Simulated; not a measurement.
## Run report: Si$_{8}$CO, geometry relaxation

The run: geometry relaxation of Si$_{8}$CO (slab, 10 atoms in the cell). Method and program: DFT PBE+D3(BJ), scalar-relativistic, plane waves, PAW, PAW set soft_1.

The input holds or restrains some coordinates. Forces given for the steps count only the free coordinates.

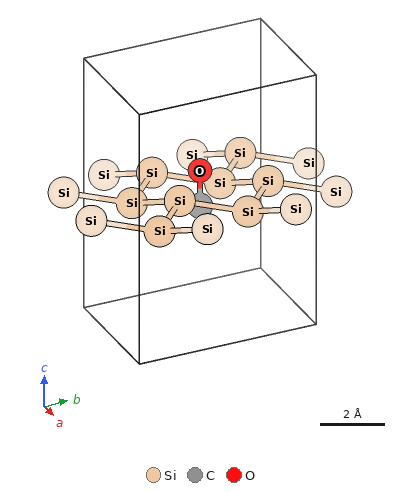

*The structure as given in the input (ball-and-stick view of the cell of the calculation, with the vacuum cut short, seen slightly off an axis; neighbours outside the cell are drawn fainter). An atom can appear more than once, as a periodic image.*

Input file
```yaml
crystal:
  lattice:
    - [7.6950509539, 0.0, 0.0]
    - [-3.847525477, 6.6641096095, 0.0]
    - [0.0, 0.0, 17.1207979058]
  atoms:
    - { symbol: Si, position: [0.1666666667, 0.3333333333, 0.261132567] }
    - { symbol: Si, position: [0.1666666667, 0.8333333333, 0.261132567] }
    - { symbol: Si, position: [0.6666666667, 0.3333333333, 0.261132567] }
    - { symbol: Si, position: [0.6666666667, 0.8333333333, 0.261132567] }
    - { symbol: Si, position: [0.3333333333, 0.1666666667, 0.2336339709] }
    - { symbol: Si, position: [0.3333333333, 0.6666666667, 0.2336339709] }
    - { symbol: Si, position: [0.8333333333, 0.1666666667, 0.2336339709] }
    - { symbol: Si, position: [0.8333333333, 0.6666666667, 0.2336339709] }
    - { symbol: C, position: [0.5, 0.5, 0.2214147919] }
    - { symbol: O, position: [0.5, 0.5, 0.2885845586] }
basis:
  ecutwfc: 420
kpoints:
  mp_grid: { grid: [6, 6, 1] }
hamiltonian:
  xc: pbe
  pseudopotentials: { kind: paw, paw: { folder: soft_1 } }
  dispersion: d3bj
scf:
  occupations: { method: gaussian, width: 0.1 }
output:
  forces: true
  eigenvalues: true
relax:
  adjacent_minimum: "off"
  f_tol: 0.025
  max_steps: 30
  constraints: [{ sites: [] }, { sites: [8, 9], fix: xy }]
efield:
  axis: 3
  dipole_correction: true
  ramp_width: 0.04
```

Launched with:
```bash
dft run input.yaml --threads 1 --pin off --max-ram 3072MiB --backend cpu --events-out ev --progress --plain --runs-dir out
```

Output
```
Error: invalid value for `relax.constraints`: `sites: []` names no atom of the resolved cell
```

What the run reported

```csv
quantity,value
outcome,refused by the program
hardware,"1 thread of Intel Xeon (Granite Rapids), 32 GiB of memory available, shared host"
```

What went wrong

The program refused the input: “invalid value for `relax.constraints`: `sites: []` names no atom of the resolved cell”

Timing: the PBE+D3(BJ) relaxation behind this (10 atoms in its input) lasted 0.05 s of wall time on one thread of Intel Xeon 6975P-C (Granite Rapids). The machine was shared with other jobs. The program was a development build.
